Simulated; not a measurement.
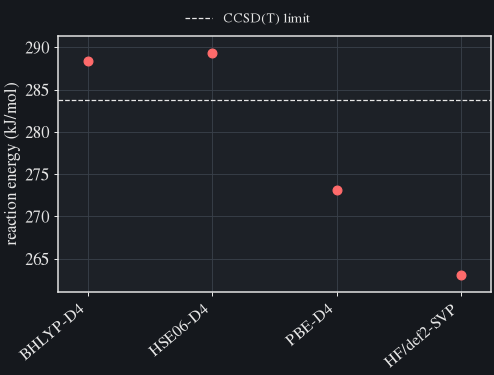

Electronic reaction energy of CH₄ClISi (C[SiH](Cl)I) → CH₃ClSi (C[Si]Cl) [singlet] + HI (I) (SMILES in brackets) at several levels (functionals in def2-TZVPP unless a basis is named), isolated molecules at PBE0-D4 triple-zeta geometries, minima by their frequencies, no zero-point or thermal terms. The line is frozen-core CCSD(T) at the basis limit (MP2 extrapolated from triple and quadruple zeta, plus CCSD(T) less MP2 in a smaller set). The distance of HF/def2-SVP to the limit includes basis error. Core potentials past Kr. The limit lies 13.1 kJ/mol from CCSD(T)/def2-TZVPP, so the line itself is uncertain by a part of that.

Q: What range do the values span, the line included?

A: From 263.1 kJ/mol (HF/def2-SVP) to 289.3 kJ/mol (HSE06-D4).

Q: What do zero-point energy and temperature add?

A: Zero-point change −16.2 kJ/mol; at 298.15 K and 1 bar the CCSD(T) limit plus thermal terms gives an enthalpy of reaction of 272.2 and a free energy of 226.1 kJ/mol (harmonic PBE0-D4 modes, ideal gas).

Note: outer-core shells are correlated without core-valence functions, which makes the correlated values less sure; spin-orbit coupling is left out, and with I it can shift these values.
